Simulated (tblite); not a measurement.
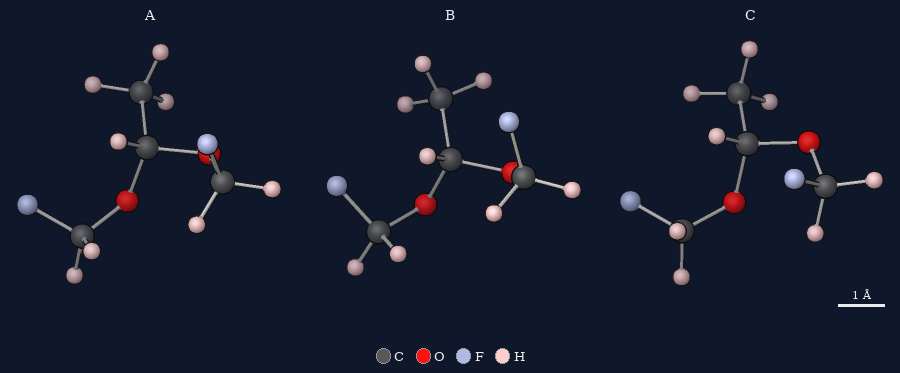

3 geometries from one relaxation of C$_{4}$H$_{8}$F$_{2}$O$_{2}$, in shuffled order. A ball-and-stick model, seen at a tilt.

Theory: tblite, GFN2-xTB geometry optimisation, gas phase. 

Put them in the order of the run, from the start to the converged end.

Answer. B, A, C. They are steps 0, 60, 120, at +17.6 kcal/mol, +2.00 kcal/mol relative to the last. The atom that moves furthest after the best rigid fit is an F atom (1.38 Å). Largest moves by element: F 1.38 Å, H 1.01 Å, O 0.78 Å, C 0.39 Å. Near-neighbour distances that change, for instance: C–H 1.120 → 1.085 Å, C–O 1.390 → 1.424 Å, C–F 1.412 → 1.379 Å, C–O 1.386 → 1.364 Å. Among the angles between lasting bonds that change: C–O–C 106.5° → 116.4°, C–O–C 107.7° → 115.7°, F–C–H 113.4° → 105.5°. Among other motions, groups turn about C–O by about 65°, C–C by about 45°. The energy falls by 17.6 kcal/mol in 120 geometry steps.

The GFN2-xTB geometry optimisation behind this (16 atoms in its input) took 1.1 s of wall time on one thread of Arm Neoverse N1, with a peak memory of 0.18 GiB. The host was shared with other jobs.
